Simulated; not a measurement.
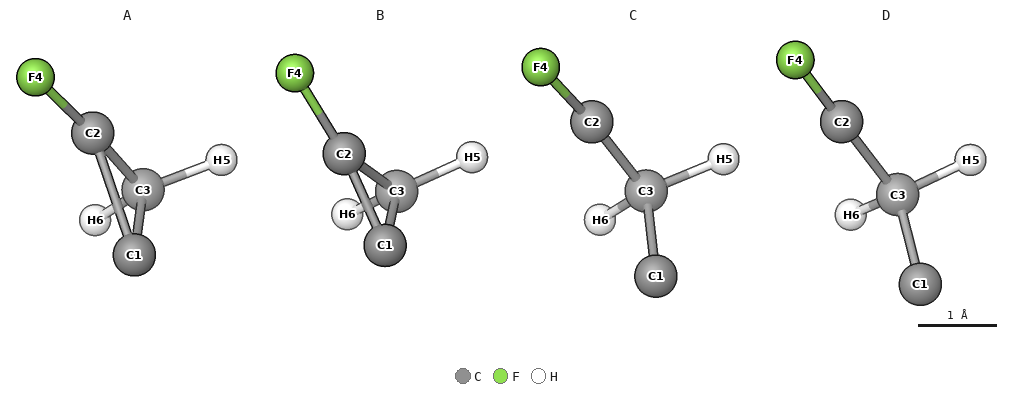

4 geometries from one relaxation of C3H2F (multiplicity 2), in shuffled order. The picture is a ball-and-stick view, seen from a free direction.



Method: UKS PBE-D4/def2-SVP. (force threshold 0.03 eV/Å; at most 250 steps)

Put them in the order of the run, from the start to the converged end.

D, C, A, B. They are steps 0, 2, 4, 11, at +562.7 kJ/mol, +447.9 kJ/mol, +221.7 kJ/mol relative to the last. The energy falls by 562.7 kJ/mol in 10 accepted moves (11 points after the start). The largest force component goes from 5.1 to 0.026 eV/Å. The line search rejected the trial step at point 6 of the run, counted from 0. C1 moves most after the best rigid fit: 0.76 Å. Largest moves by element: C 0.76 Å, H 0.23 Å, F 0.18 Å. Among the contacts that change: C1–C2 2.338 → 1.298 Å, C1–C3 1.377 → 1.525 Å, C2–F4 1.202 → 1.306 Å, C2–C3 1.456 → 1.552 Å. New bonds form, among them: C1–C2 (2.34 → 1.30 Å). Bond angles that change, for instance: C1–C3–C2 111.2° → 49.9°, C3–C2–F4 178.6° → 139.8°, C1–C3–H5 108.3° → 120.5°.

Timing: the run behind this (6 atoms in its input) took 23 s on 2 threads of Arm Neoverse V2. The command was `dft run in.yaml --threads 2 --pin off --events-out ev --progress --plain --max-ram 4352MiB`. The host was shared, so the time is rough. The program was a development build.
